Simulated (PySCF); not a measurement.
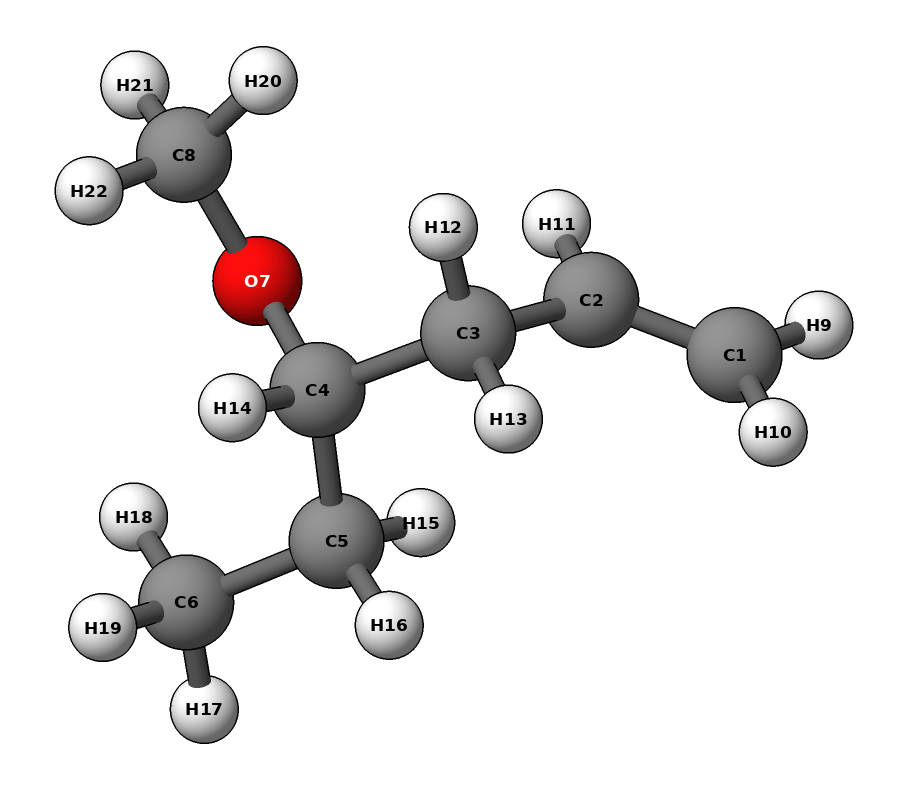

Computed geometry: PBE0-D3(BJ)/def2-SVP optimisation. No frequency run is at hand to confirm it as a minimum. Method: GIAO PBE0/pcSseg-1 NMR shielding, non-relativistic, IEF-PCM tetrahydrofuran (PySCF 2.14.0). Principal shieldings σ11 ≤ σ22 ≤ σ33, span Ω = σ33 − σ11, skew κ = 3(σiso − σ22)/Ω.

> Which C atom has the most anisotropic shielding?

C2, with a span of 255 ppm.

Give the shielding tensors of the C atoms.

| atom | σ11 | σ22 | σ33 | σiso | Ω | κ |
| --- | --- | --- | --- | --- | --- | --- |
| C1 | −53.6 | 83.1 | 154.8 | 61.4 | 208.3 | −0.31 |
| C2 | −88.1 | 37.6 | 166.7 | 38.7 | 254.8 | 0.01 |
| C3 | 127.3 | 144.8 | 170.4 | 147.5 | 43.1 | 0.19 |
| C4 | 85.1 | 86.4 | 137.9 | 103.1 | 52.8 | 0.95 |
| C5 | 140.5 | 155.7 | 167.6 | 154.6 | 27.1 | −0.12 |
| C6 | 159.5 | 171.4 | 186.7 | 172.5 | 27.2 | 0.13 |
| C8 | 91.4 | 109.1 | 183.5 | 128.0 | 92.1 | 0.62 |

Shieldings and span in ppm.

Run time: the PBE0/pcSseg-1 NMR shielding run behind this (22 atoms in its input) needed 30 s (wall time) on one thread of Intel Xeon Platinum 8488C, with a peak memory of 1.2 GiB. The host was shared, so the time is rough.
